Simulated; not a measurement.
**Single-point calculation of CoSi**

- system: CoSi (2 atoms in the cell)
- method: DFT, PBE, plane waves, PAW

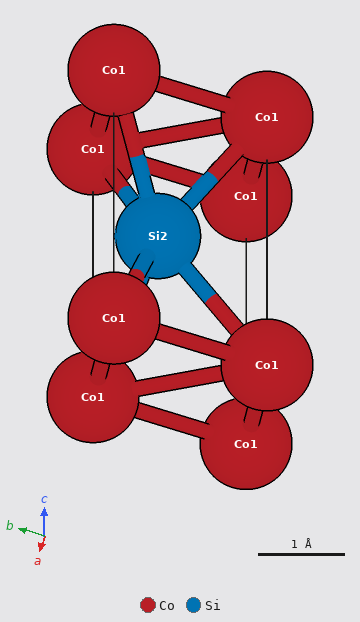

Fig. 1: The structure (ball-and-stick view of the cell of the calculation, seen at an oblique angle; atoms are numbered from 1 in the order of the input). Near neighbours in the crystal (not all of them lie inside the picture): Co has 6 Co at 2.23 Å and 6 Si at 2.05 Å; Si has 6 Co at 2.05 Å and 6 Si at 2.23 Å.

### Input
```yaml
crystal:
  lattice:
    - [2.2281287307, 0.0, 0.0]
    - [-1.1140643654, 1.9296160837, 0.0]
    - [0.0, 0.0, 3.1967357419]
  atoms:
    - { symbol: Co, position: [0.0, 0.0, 0.0] }
    - { symbol: Si, position: [0.3333333333, 0.6666666667, 0.5] }
kpoints:
  mp_grid: { grid: [16, 16, 14] }
scf:
  occupations: { method: fermi_dirac, width: 0.05 }
  convergence: { dr2_threshold: -1.0e-06 }
  max_iter: 60
hamiltonian:
  xc: pbe
  pseudopotentials: { kind: paw }
output:
  forces: true
  stress: true
  eigenvalues: true
basis:
  ecutwfc: 800
```

Launch command:
```bash
dft run input.yaml --threads 1 --pin off --max-ram 2048MiB --backend cpu --events-out ev --progress --plain --runs-dir out
```

### Log
```
Error: invalid value for `scf.convergence.dr2_threshold`: must be finite and > 0; got -0.000001 eV
```

### What the run reported

| quantity | value |
| --- | --- |
| outcome | refused by the program |
| space group (tolerance 0.01 Å) | P-6m2 (187) |
| hardware | 1 thread of Arm Neoverse V1, 112 GiB of memory available, shared host |

### Diagnosis

A setting was made wrong on purpose: a threshold that can't be met (`scf.convergence.dr2_threshold`). The program refused the input: “invalid value for `scf.convergence.dr2_threshold`: must be finite and > 0; got -0.000001 eV”

Time and hardware: the run behind this (2 atoms in its input) lasted 0.03 s of wall time on one thread of Arm Neoverse V1. The machine was shared, so the time is rough. The program was a development build.
